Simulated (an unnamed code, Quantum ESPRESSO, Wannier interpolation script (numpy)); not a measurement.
# 1 ML Cr on Ta(001), 1 substrate layers: intrinsic Hall effects, part 2 of 2

Aim: the intrinsic anomalous Hall and Nernst conductivities of 1 ML Cr on Ta(001), 1 substrate layers, and how far they are converged.

unnamed code; PBE with U = 8 eV on Cr, plane waves, spinors with spin–orbit coupling; Wannier interpolation.

So far. Step 2 (SCF on spinors): The run ends ferrimagnetic, in the typed pattern.

### Step 4. Sums over the zone

Level of this step: Wannier interpolation of PBE+U plane-wave DFT on spinors with spin-orbit coupling, norm-conserving fully relativistic potentials; rigid bands, intrinsic parts; majority spin along the axis (Wannier interpolation script (numpy)).

The Berry curvature peaks sharply where spin–orbit coupling splits states near the Fermi energy, so the sum is repeated on finer meshes, and a temperature smooths the occupation step.

A script picks the subspace from the projections, lowers the spread by a short descent, and takes spin and orbital operators from the orthonormalised projections. Pairs of states closer than 0.02 eV are damped in the spin and orbital sums (the key broadening serves the optics alone). Meshes are rounded to multiples of the Wannier mesh, and the results are averaged over the point group, which imposes its zeros and equalities. The tops of the windows are set anew from the energies on the Wannier mesh. The cell holds 15.4 Å along the normal, vacuum included. Logs give S/cm of that cell; tables and results give the sheet's conductance, and components with a current or field along the normal have no meaning. The axis is that of the majority spin, which the programs print as a positive magnetization.

Input file berry.in:

```
seed = w
model = projections
fermi_energy = 0.04168
temperature = 200
threads = 2
electrons = 11
moments = -0.000 -0.000 -0.930  0.000 -0.000 3.682
meshes = 48 48 1  104 104 1  160 160 1
reduce_mesh = true
outer_window = -5.95 38.02
frozen_window = -5.95 3.04
subspace_iterations = 15
spread_steps = 150
start = atomic
broadening = 0.1
plane = -0.5 -0.5 -0.0  1 0 0  0 1 0
plane_points = 61
node_window = 0.2
node_mesh = 14
tight_binding_limit = true
bands_file = bands.tsv
path = 0 0 0  0 0.5 0  0.5 0.5 0  0 0 0
check_window = 1.5
```

Command:

```console
> python berry.py berry.in
```

What it wrote:

```text
Wannier interpolation of Berry-phase quantities

 bands 223, functions 36, k-points 16 (4 4 1), neighbours 6
 states in the outer window: 173 to 206; frozen: 16 to 19
 subspace: Omega_I = 34.3639 A^2 after 15 iterations; least singular value of the projections 9.30e-02; spread descent 45 steps; share on the trial orbitals 0.9483
 total spread 48.2401 A^2
   n      centre (A)                     spread (A^2)
   1    0.0000    0.0000    7.7991     1.2609
   2    0.0000    0.0000    7.8116     1.2428
   3    0.0000    0.0000    5.6276     1.7424
   4    0.0000    0.0000    5.6353     1.8142
   5    0.0000    0.0000    6.4212     1.9878
   6    0.0000    0.0000    6.4115     1.9623
[...]
sums are averaged over 8 operations of the point group (4 with time reversal)
 Fermi level of the model for 11 electrons at 200 K: 0.1181 eV (+76 meV from the typed one)

 bands on the path within 1.5 eV of the Fermi level: miss against the run's own, r.m.s. 32.6 meV, largest 160 meV (633 levels)
 model ready after 7 s

 anomalous Hall conductivity at the Fermi level (S/cm)
   mesh            T = 0: yz          zx          xy    |  T: yz          zx          xy       seconds   points summed
   48   48    1          0.0         0.0      -233.9  |         0.0         0.0      -176.0       2.7      2304
  104  104    1          0.0         0.0      -251.9  |         0.0         0.0      -173.5       2.0      1680
  160  160    1          0.0         0.0      -247.9  |         0.0         0.0      -175.1       4.2      3696
 mesh 48 48 1: spin Hall z:xy x:yz y:zx    -309.7     -16.1      -4.4; orbital     952.1     -13.2     729.2; Nernst   0.000   0.000   1.854
 mesh 104 104 1: spin Hall z:xy x:yz y:zx    -311.5     -16.1      -4.7; orbital     951.1     -13.3     729.3; Nernst   0.000   0.000   1.847
 mesh 160 160 1: spin Hall z:xy x:yz y:zx    -311.6     -16.1      -4.7; orbital     950.9     -13.2     729.2; Nernst   0.000   0.000   1.847
 without the off-diagonal position elements, mesh 104 104 1, at T:         0.0         0.0      -169.3
 largest part removed by the averaging on the shifted mesh 48 48 1 (noise of model and mesh): ahc 0, shc 5, ohc 13

 at the Fermi level, T = 200 K: states below 11.000, density of states 2.718 /eV a cell
 anomalous Nernst conductivity yz zx xy (A/(m K)):     0.000     0.000     1.847
 plasma energies xx yy zz (eV):    2.055    2.055    0.000
 spin moment of the model (muB):    0.000    0.000    2.698
 orbital moment about the atoms (muB):   0.0000   0.0000   0.2078
 spin Hall conductivity ((hbar/e) S/cm); rows current, columns field
   x         0.0        0.0        0.0
             0.0        0.0      -16.1
             0.0        4.7        0.0
   y         0.0        0.0       16.1
             0.0        0.0        0.0
            -4.7        0.0        0.0
   z         0.0     -311.6        0.0
           311.6        0.0        0.0
             0.0        0.0        0.0
 orbital (atom-centred) Hall conductivity ((hbar/e) S/cm); rows current, columns field
   x         0.0        0.0        0.0
             0.0        0.0      -13.2
             0.0     -729.2        0.0
   y         0.0        0.0       13.2
             0.0        0.0        0.0
           729.2        0.0        0.0
   z         0.0      950.9        0.0
          -950.9        0.0        0.0
             0.0        0.0        0.0
 Berry curvature dipole D_ab:   0.0000   0.0179   0.0000  -0.0179   0.0000   0.0000   0.0000   0.0000   0.0000

[...]
curvature map on 61 x 61 points: largest |Omega| x y z (A^2)        7.2        7.2      283.3

 touching points of neighbouring bands within 0.2 eV: 0 found (0 s; the search isn't exhaustive)
    k (fractional)              lower band  E-EF (eV)  Chern number

 done after 20 s
```

Elapsed: 21 s, on 2 threads of Arm Neoverse V2, shared host; peak memory 0.4 GiB.

Counting electrons on the dense mesh moves the Fermi energy by +76 meV from the typed one; the mesh and smearing of the self-consistent run and the miss of the model all enter. All sums of the script use the moved value.

The model follows the run's bands within 1.5 eV of the Fermi energy to 33 meV r.m.s. and 160 meV at worst, inside the 50 and 400 meV that were set as limits.

Wannier model against the run's bands. Electronic bands along the path, in eV, zero at the Fermi level of the self-consistent run; # counts the bands kept:

```tsv
point	#8	#9	#10	#11	#12	#13	#14	#15
Γ	-2.38	-1.55	-0.94	-0.32	0.07	0.90	1.13	1.34
X	-1.77	-0.66	-0.45	-0.44	0.36	0.74	1.01	1.44
M	-1.06	-0.86	-0.40	-0.10	0.17	1.92	2.67	2.75
Γ	-2.38	-1.55	-0.94	-0.32	0.07	0.90	1.13	1.34
```

The same for DFT:

```tsv
point	#8	#9	#10	#11	#12	#13	#14	#15
Γ	-2.38	-1.55	-0.94	-0.32	0.07	0.90	1.13	1.34
X	-1.77	-0.66	-0.45	-0.44	0.36	0.74	1.01	1.44
M	-1.06	-0.86	-0.40	-0.10	0.17	1.92	2.67	2.75
Γ	-2.38	-1.55	-0.94	-0.32	0.07	0.90	1.13	1.34
```

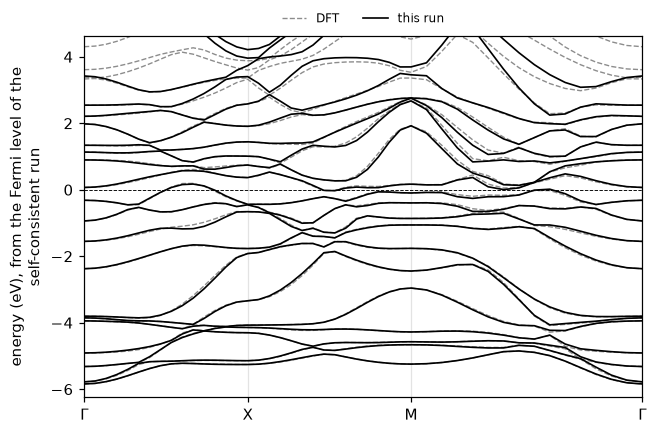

Electronic bands along the path; dashed: DFT.

On the meshes from coarse to fine the Hall conductance at 200 K reads -0.699, -0.688 and -0.695 e²/h. The last step changes it by under 1 %, so at the Fermi energy the sum has settled for this model.

On the meshes from coarse to fine the spin Hall component z:xy at 200 K reads -1.229, -1.236 and -1.237 (hbar/e) e²/h. The last step changes it by under 1 %, so at the Fermi energy the sum has settled for this model.

T = 200 K, mesh [160, 160, 1]. The anomalous Hall conductivity, xy by shift of the Fermi energy, zero at the neutral filling:

```tsv
shift of the Fermi energy (eV)	anomalous Hall conductivity, xy (e²/h)
-1.50	-0.914
-1.25	-0.476
-1.00	-1.40
-0.75	-2.39
-0.50	-0.106
-0.25	1.21
0.00	-0.695
0.25	-2.46
0.50	1.77
0.75	2.35
1.00	1.62
1.25	1.31
1.50	1.01
```

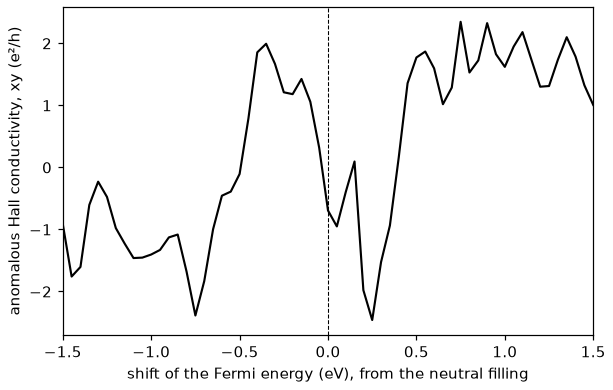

Anomalous Hall conductivity, xy, plotted against shift of the Fermi energy.

Bands and moments of 0 K. The anomalous Nernst conductivity, xy by T:

```tsv
T (K)	anomalous Nernst conductivity, xy (nA/K)
50	0.984
100	1.91
150	2.49
200	2.84
300	3.18
400	3.41
500	3.70
```

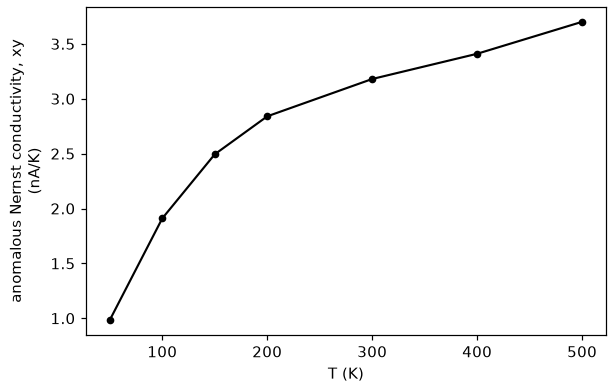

Anomalous Nernst conductivity, xy, plotted against T.

T = 200 K, mesh [160, 160, 1]. The spin Hall conductivity, z:xy by shift of the Fermi energy, zero at the neutral filling:

```tsv
shift of the Fermi energy (eV)	spin Hall conductivity, z:xy ((hbar/e) e²/h)
-1.4	-0.263
-1.2	1.25
-1.0	-0.273
-0.8	-0.724
-0.6	-0.485
-0.4	-0.1
-0.2	-0.434
0.0	-1.24
0.2	-0.926
0.4	-0.817
0.6	-0.712
0.8	-0.369
1.0	-0.117
1.2	0.904
1.4	0.424
```

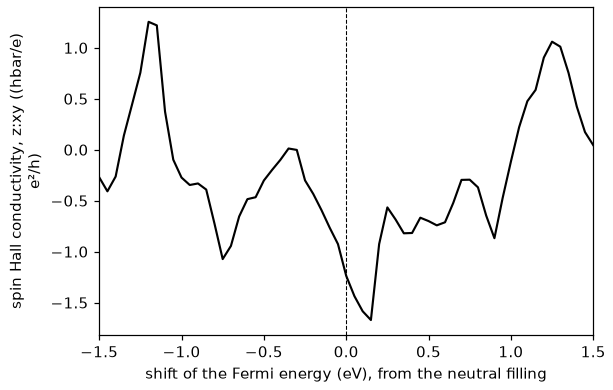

Spin Hall conductivity, z:xy, plotted against shift of the Fermi energy.

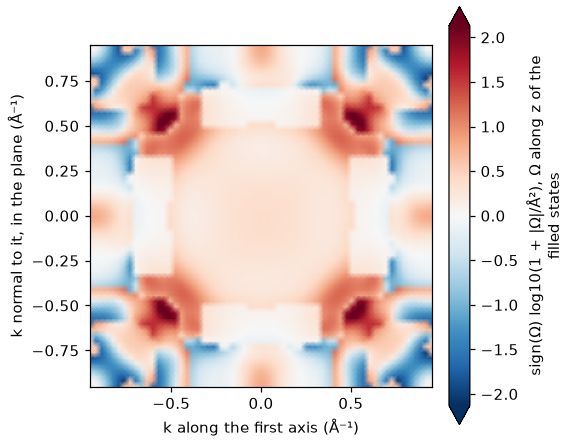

Sign(Ω) log10(1 + |Ω|/Å²), Ω along z of the filled states over k along [1.0, 0.0, 0.0] and k along [0.0, 1.0, 0.0].

### Step 5. A second gauge

The Hall conductivity doesn't hang on the choice of functions if both span the same states, so a second set is a check.

Input file berry.in:

```
seed = w
model = tb_file
fermi_energy = 0.04168
temperature = 200
threads = 2
electrons = 11
moments = -0.000 -0.000 -0.930  0.000 -0.000 3.682
meshes = 48 48 1  104 104 1
all_quantities = false
reduce_mesh = true
bands_file = bands.tsv
path = 0 0 0  0 0.5 0  0.5 0.5 0  0 0 0
check_window = 1.5
```

Command:

```console
> python berry.py berry.in
```

What it wrote:

```text
Wannier interpolation of Berry-phase quantities

 model read from w_tb: 36 functions, 41 lattice vectors, mesh 4 4 1
 total spread 38.4055 A^2
   n      centre (A)                     spread (A^2)
   1    0.5200   -0.4676    7.5307     1.3120
   2   -0.4627    0.5199    7.5501     1.3013
   3   -0.0097    0.0046    5.8117     1.8858
   4   -0.1321    0.5744    6.2105     1.5572
   5    0.4585    0.4758    7.3877     1.3246
   6   -0.4119   -0.4105    7.5315     1.3435
[...]
sums are averaged over 8 operations of the point group (4 with time reversal)
 Fermi level of the model for 11 electrons at 200 K: 0.1249 eV (+83 meV from the typed one)

 bands on the path within 1.5 eV of the Fermi level: miss against the run's own, r.m.s. 11.0 meV, largest 46 meV (634 levels)
 model ready after 1 s

 anomalous Hall conductivity at the Fermi level (S/cm)
   mesh            T = 0: yz          zx          xy    |  T: yz          zx          xy       seconds   points summed
   48   48    1          0.0         0.0      -214.6  |         0.0         0.0       -96.5       1.1      2304
  104  104    1          0.0         0.0      -231.1  |         0.0         0.0      -128.8       0.8      1680
 largest part removed by the averaging on the shifted mesh 48 48 1 (noise of model and mesh): ahc 1

 at the Fermi level, T = 200 K: states below 10.998, density of states 2.435 /eV a cell
 anomalous Nernst conductivity yz zx xy (A/(m K)):     0.000     0.000     1.624

[...]
done after 3 s
```

It took 2.9 s on 2 threads; peak memory 0.11 GiB; 5 s of CPU time.

Read from the output:

| Item | Value |
| --- | --- |
| miss along the path near the Fermi energy, r.m.s. | 0.01101 eV |
| total spread | 38.41 Å² |

On the same mesh the Hall value goes from -0.688 to -0.511 e²/h, a change of 26 %, so this choice matters. The Nernst value goes from 2.8 to 2.5 nA/K.

### Step 6. A variant

One choice of the model is changed to see whether the results hang on it: a higher frozen window.

Input file berry.in:

```
seed = w
model = projections
fermi_energy = 0.04168
temperature = 200
threads = 2
electrons = 11
moments = -0.000 -0.000 -0.930  0.000 -0.000 3.682
meshes = 48 48 1  104 104 1
reduce_mesh = true
outer_window = -5.95 38.02
subspace_iterations = 15
spread_steps = 150
start = atomic
broadening = 0.1
frozen_window = -5.95 6.04
bands_file = bands.tsv
path = 0 0 0  0 0.5 0  0.5 0.5 0  0 0 0
check_window = 1.5
```

Command:

```console
> python berry.py berry.in
```

What it wrote:

```text
Wannier interpolation of Berry-phase quantities

 bands 223, functions 36, k-points 16 (4 4 1), neighbours 6
 states in the outer window: 173 to 206; frozen: 21 to 26
 subspace: Omega_I = 52.2126 A^2 after 15 iterations; least singular value of the projections 1.05e-03; spread descent 137 steps; share on the trial orbitals 0.9438
 total spread 97.2466 A^2
   n      centre (A)                     spread (A^2)
   1    0.0000    0.0000    7.5941     3.2971
   2    0.0000    0.0000    6.9551     4.5982
   3    0.0000    0.0000    5.3712     3.0474
   4    0.0000    0.0000    4.5671     5.7333
   5    0.0000    0.0000    6.8087     2.7278
   6    0.0000    0.0000    6.7562     2.9593
[...]
sums are averaged over 8 operations of the point group (4 with time reversal)
 Fermi level of the model for 11 electrons at 200 K: 0.1447 eV (+103 meV from the typed one)

 bands on the path within 1.5 eV of the Fermi level: miss against the run's own, r.m.s. 68.7 meV, largest 468 meV (634 levels)
 model ready after 8 s

 anomalous Hall conductivity at the Fermi level (S/cm)
   mesh            T = 0: yz          zx          xy    |  T: yz          zx          xy       seconds   points summed
   48   48    1          0.0         0.0       349.3  |         0.0         0.0       281.4       2.7      2304
  104  104    1          0.0         0.0       387.8  |         0.0         0.0       331.8       2.0      1680
 mesh 48 48 1: spin Hall z:xy x:yz y:zx    -333.5     -14.7     -17.7; orbital     806.5     -15.7     721.6; Nernst   0.000   0.000   1.680
 mesh 104 104 1: spin Hall z:xy x:yz y:zx    -333.7     -15.2     -19.1; orbital     795.7     -14.3     724.2; Nernst   0.000   0.000   1.719
 largest part removed by the averaging on the shifted mesh 48 48 1 (noise of model and mesh): ahc 1, shc 16, ohc 47

 at the Fermi level, T = 200 K: states below 11.001, density of states 2.885 /eV a cell
 anomalous Nernst conductivity yz zx xy (A/(m K)):     0.000     0.000     1.719
 plasma energies xx yy zz (eV):    2.120    2.120    0.000
 spin moment of the model (muB):    0.000    0.000    2.699
 orbital moment about the atoms (muB):   0.0000   0.0000   0.2233
 spin Hall conductivity ((hbar/e) S/cm); rows current, columns field
   x         0.0        0.0        0.0
             0.0        0.0      -15.2
             0.0       19.1        0.0
   y         0.0        0.0       15.2
             0.0        0.0        0.0
           -19.1        0.0        0.0
   z         0.0     -333.7        0.0
           333.7        0.0        0.0
             0.0        0.0        0.0
 orbital (atom-centred) Hall conductivity ((hbar/e) S/cm); rows current, columns field
   x         0.0        0.0        0.0
             0.0        0.0      -14.3
             0.0     -724.2        0.0
   y         0.0        0.0       14.3
             0.0        0.0        0.0
           724.2        0.0        0.0
   z         0.0      795.7        0.0
          -795.7        0.0        0.0
             0.0        0.0        0.0
 Berry curvature dipole D_ab:   0.0000   0.0255   0.0000  -0.0255   0.0000   0.0000   0.0000   0.0000   0.0000

[...]
done after 12 s
```

The job ended after 13 s (2 threads; peak memory 0.4 GiB).

This step gave:

- gauge-invariant spread: 52.21 Å²
- miss along the path near the Fermi energy, r.m.s.: 0.06874 eV
- miss along the path near the Fermi energy, largest: 0.4676 eV
- total spread: 97.25 Å²

The miss along the path goes from 33 to 69 meV r.m.s. That is beyond the limits, so its sums don't count.

### Step 7. Another try

One choice of the model is changed to see whether the results hang on it: neither subspace iterations nor spread descent (projections alone).

berry.in: that of step 6 with these lines changed.

```diff
@@ -10,7 +10,7 @@
 outer_window = -5.95 38.02
-subspace_iterations = 15
-spread_steps = 150
+frozen_window = -5.95 3.04
 start = atomic
 broadening = 0.1
-frozen_window = -5.95 6.04
+spread_steps = 0
+subspace_iterations = 0
 bands_file = bands.tsv
```

Command:

```console
> python berry.py berry.in
```

What it wrote:

```text
Wannier interpolation of Berry-phase quantities

 bands 223, functions 36, k-points 16 (4 4 1), neighbours 6
 states in the outer window: 173 to 206; frozen: 16 to 19
 subspace: Omega_I = 49.8969 A^2 [...]; least singular value of the projections 9.56e-02; [...]; share on the trial orbitals 0.9984
 total spread 81.6938 A^2
   n      centre (A)                     spread (A^2)
   1    0.0000    0.0000    6.8820     3.5517
   2    0.0000    0.0000    6.8665     3.4664
   3    0.0000    0.0000    6.0649     4.0230
   4    0.0000    0.0000    6.1085     3.9495
   5    0.0000    0.0000    6.7514     3.6768
   6    0.0000    0.0000    6.7521     3.5818
[...]
sums are averaged over 8 operations of the point group (4 with time reversal)
 Fermi level of the model for 11 electrons at 200 K: 0.1310 eV (+89 meV from the typed one)

 bands on the path within 1.5 eV of the Fermi level: miss against the run's own, r.m.s. 81.8 meV, largest 361 meV (640 levels)
 model ready after 2 s

 anomalous Hall conductivity at the Fermi level (S/cm)
   mesh            T = 0: yz          zx          xy    |  T: yz          zx          xy       seconds   points summed
   48   48    1          0.0         0.0      -179.1  |         0.0         0.0       -95.5       2.6      2304
  104  104    1          0.0         0.0      -147.5  |         0.0         0.0       -27.9       2.0      1680
 mesh 48 48 1: spin Hall z:xy x:yz y:zx    -349.6     -13.8     -23.1; orbital     905.1     -87.9     756.2; Nernst   0.000   0.000   1.227
 mesh 104 104 1: spin Hall z:xy x:yz y:zx    -353.7     -14.1     -24.3; orbital     905.2     -87.9     759.8; Nernst   0.000   0.000   0.683
 largest part removed by the averaging on the shifted mesh 48 48 1 (noise of model and mesh): ahc 1, shc 17, ohc 31

 at the Fermi level, T = 200 K: states below 11.000, density of states 4.902 /eV a cell
 anomalous Nernst conductivity yz zx xy (A/(m K)):     0.000     0.000     0.683
 plasma energies xx yy zz (eV):    1.989    1.989    0.000
 spin moment of the model (muB):    0.000    0.000    2.704
 orbital moment about the atoms (muB):   0.0000   0.0000   0.2183
 spin Hall conductivity ((hbar/e) S/cm); rows current, columns field
   x         0.0        0.0        0.0
             0.0        0.0      -14.1
             0.0       24.3        0.0
   y         0.0        0.0       14.1
             0.0        0.0        0.0
           -24.3        0.0        0.0
   z         0.0     -353.7        0.0
           353.7        0.0        0.0
             0.0        0.0        0.0
 orbital (atom-centred) Hall conductivity ((hbar/e) S/cm); rows current, columns field
   x         0.0        0.0        0.0
             0.0        0.0      -87.9
             0.0     -759.8        0.0
   y         0.0        0.0       87.9
             0.0        0.0        0.0
           759.8        0.0        0.0
   z         0.0      905.2        0.0
          -905.2        0.0        0.0
             0.0        0.0        0.0
 Berry curvature dipole D_ab:   0.0000   0.0118   0.0000  -0.0118   0.0000   0.0000   0.0000   0.0000   0.0000

[...]
done after 7 s
```

Elapsed: 6.9 s, on 2 threads; peak memory 0.4 GiB.

Numbers from this step:

```
gauge-invariant spread                             : 49.90 Å²
miss along the path near the Fermi energy, r.m.s.  : 0.08179 eV
miss along the path near the Fermi energy, largest : 0.3612 eV
total spread                                       : 81.69 Å²
```

The miss along the path goes from 33 to 82 meV r.m.s. That is beyond the limits, so its sums don't count.

### Step 8. By hand

The log gives -175.1 S/cm for a cell 15.38 Å high. A sheet's conductance is that value times the height: -175.1 S/cm × 15.38×10⁻⁸ cm = -2.692×10⁻⁵ S. One quantum is e²/h = 3.874×10⁻⁵ S, so the sheet carries -0.695 e²/h, whatever the vacuum.

### Step 9. Outcome

```
state                                                     : ferrimagnetic
anomalous Hall conductivity at 200 K, σ_xy                : -0.695 e²/h
anomalous Nernst conductivity at 200 K, α_xy              : 2.84 nA/K
spin Hall conductivity z:xy (spin:current,field) at 200 K : -1.237 (hbar/e) e²/h
Wannier functions                                         : 36, miss along the path 33 meV r.m.s. near the Fermi energy
```

**Reading.** At 200 K the intrinsic Hall conductivity of the sheet is -0.695 e²/h. The spin Hall conductivity z:xy is -1.24 (hbar/e) e²/h. Two sets of Wannier functions give Hall values 26 % apart on the same mesh, more than the last mesh step, so the model limits the accuracy; the Wannier mesh, the windows and the projections are the settings to tighten. A shift of the Fermi energy by ±0.1 eV moves the largest component between -0.951 and 1.06 e²/h, so doping, disorder or another functional can change it much. The curve is so steep there that the model's miss of 33 meV alone stands for about 0.41 e²/h. Leaving out the off-diagonal position elements (the tight-binding limit) moves the Hall vector by 2.4 %. The curvature is concentrated in small spots (up to 283 Å² on the map), which is why the sums need dense meshes. In the results only the spin Hall component with the spin along the moments is given; where spin–orbit splittings are small, it also hangs on the damping of close pairs (0.02 eV here). Only the intrinsic part is computed; wherever there are carriers, scattering adds side-jump and skew parts of either sign. The typed magnetic state was kept; it was not shown to be the lowest, and a real sample may order otherwise. The atoms were not relaxed.

[Logs and program files are shortened in this print: banners, set-up blocks, solver, clock and traceback lines can be left out without a mark of their own.]

[Logs are printed without paths, hosts, clocks, repeated set-up lines and the standing remarks that a program may print on its own settings, such as how far it seeks lower states.]

[Hosts, paths, dates, database ids (printed as entryN), source tags and the programs' standing remarks are cut or masked in the printed files.]

[Where a cell is said to come from a database of computed structures, the database is the Materials Project.]

[Lattice constants of own cells that a recipe calls measured were typed without a cited source.]

[This study's Quantum ESPRESSO runs used version 7.5.]
